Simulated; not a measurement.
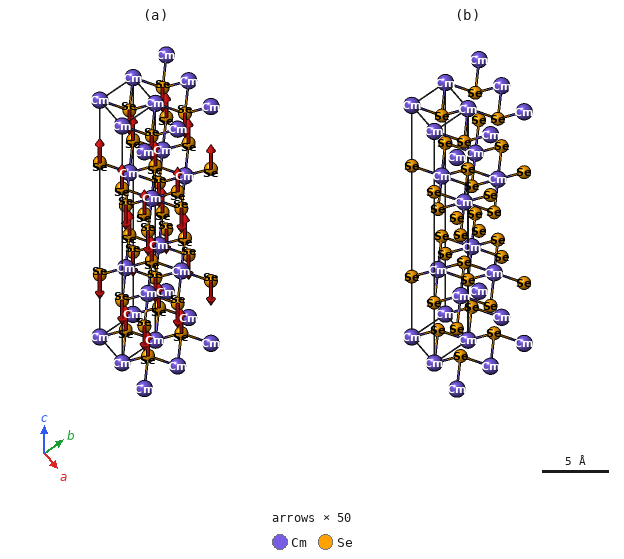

The structure of crystalline CmSe$_{2}$ (built on the CdCl2 type) (coarse preliminary run) before (left) and after (right) a relaxation, at one scale. The red arrows give the displacements (the part carried along by the change of the cell is left out), magnified 50 times.

A ball-and-stick model of the conventional cell (3 times the calculation's cell), repeated 2 × 2 × 1 with one cell outlined, seen from a free direction. Lengths and directions refer to the drawn axes.

Case: volume 36.801 Å^3/atom.

Level of theory: DFT PBE+U, scalar-relativistic, plane waves, PAW.

Input file:
```yaml
crystal:
  lattice:
    - [2.1375120502, 1.2340931576, 6.9754921124]
    - [-2.1375120502, 1.2340931576, 6.9754921124]
    - [0.0, -2.4681863152, 6.9754921124]
  atoms:
    - { symbol: Cm, position: [0.0, 0.0, 0.0], spin: 7.42 }
    - { symbol: Se, position: [0.2629955213, 0.2629955213, 0.2629955213] }
    - { symbol: Se, position: [0.7370044787, 0.7370044787, 0.7370044787] }
basis:
  ecutwfc: 420
  ecutrho_ratio: 4
kpoints:
  mp_grid: { grid: [6, 6, 6] }
hamiltonian:
  xc: pbe
  hubbard:
    sites:
      - { species: Cm, l: f, u_eff: 4.0, starting_ns: start.occupation_matrices }
    ns_hold: { iters: 6 }
scf:
  occupations: { method: gaussian, width: 0.05 }
  lower_state_search: "off"
output:
  forces: true
  stress: true
  eigenvalues: true
  populations: true
magnetization:
  spin_polarized: true
relax:
  f_tol: 0.01
  max_steps: 40
  cell: { stress_tol: 0.1, fix: [volume] }
```

> What changed between the two?

After 4 accepted moves (5 points after the start) the energy has fallen by 12.4 meV per cell of the calculation. Largest force component: 0.2 eV/Å at the start, 0.0031 eV/Å at the end. Pressure: 0.91 GPa at the start and −0.30 GPa at the end. The SCF was repeated once at an unchanged geometry on a basis and grid sized afresh for the cell, which shifted the energy by less than 0.05 meV per cell of the calculation at most. The largest moves relative to the cell, 0.044 Å, are those of Se2 and Se3. Se2 goes along −c. Cm stays in place. The drawn cell changes at constant volume: a = b 4.275 → 4.323 Å (+1.1 %), c 20.926 → 20.469 Å (−2.2 %). Among the contacts that change: Cm1–Se2 2.874 → 2.903 Å. The space group stays R-3m (No. 166). The run may lie on a higher electronic state than the lowest, so the end point isn't shown to be the ground-state structure. The run took of the order of 2.2 core-minutes on a shared host.
